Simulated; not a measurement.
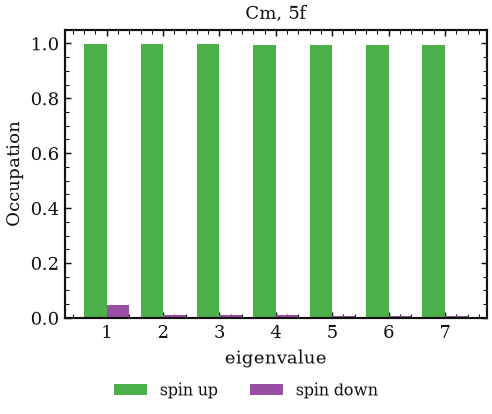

Eigenvalues of the local occupation matrix of the f shell (Löwdin-orthogonalised atomic projectors).

System: CmP, space group Pm-3m (No. 221), 2 atoms in the cell, CsCl type.

```cif
data_structure
_symmetry_space_group_name_H-M 'P 1'
_symmetry_Int_Tables_number 1
_cell_length_a 3.5872
_cell_length_b 3.5872
_cell_length_c 3.5872
_cell_angle_alpha 90.000
_cell_angle_beta 90.000
_cell_angle_gamma 90.000
_cell_volume 46.16
loop_
_atom_site_label
_atom_site_type_symbol
_atom_site_fract_x
_atom_site_fract_y
_atom_site_fract_z
_atom_site_occupancy
Cm1 Cm 0.00000 0.00000 0.00000 1
P1 P 0.50000 0.50000 0.50000 1
```

Method: DFT PBE+U, scalar-relativistic, plane waves, PAW, Ueff = 4 eV on Cm f, spin-polarised, 8×8×8 k mesh, 420 eV cutoff.

Q: What configuration do these occupations show?

A: Counting eigenvalues over 0.6 as filled, Cm has 7 filled f states (f⁷), 7 up and 0 down; the eigenvalues sum to 7.1. The small eigenvalues come from mixing with neighbours' orbitals.

The run may have settled in a state above the lowest, so this need not be the ground state. The structure was built from a prototype or by substitution, so it need not be a known phase. Spin-orbit coupling is left out, which matters for Cm.

Cost: a run of the PBE+U single point behind this (2 atoms in its input) took 4.5 s on 2 threads of Arm Neoverse V1. Command: `dft run input.yaml --threads 2 --pin off --max-ram 3072MiB --backend cpu --events-out ev --progress --plain --runs-dir out`. The host was shared, so the time is rough. The program was a development build.
